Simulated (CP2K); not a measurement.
# Core excitations of chlorotrifluoromethane at the C K edge

The C K edge of one free molecule of chlorotrifluoromethane (CClF₃), computed by linear-response time-dependent DFT in CP2K (PBE with 45 % exact exchange, aug-pc-1 basis) at a relaxed geometry; the core level is corrected by the GW2X method. Each line is drawn as a Gaussian of 0.4 eV full width. The dashed line marks the ionisation threshold.

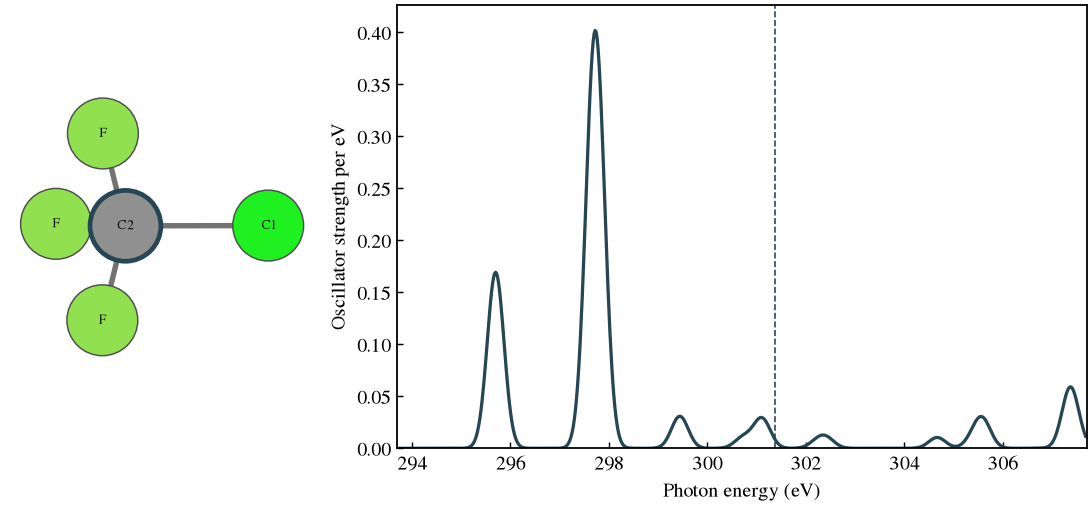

The first maximum lies at 295.7 eV, 5.7 eV below the threshold at 301.4 eV. C 1s lines computed in this way lie anywhere from about right to 2.5 eV too high, depending on the molecule; vibrations are left out. Above the threshold the continuum is cut into single lines by the finite basis, so their positions mean little.

Measured cost: 13 s on 2 threads of Arm Neoverse V1, shared host (CP2K, core-level spectrum, PBEh(45%), all-electron, CClF3, 5 atoms, basis aug-pc-1).
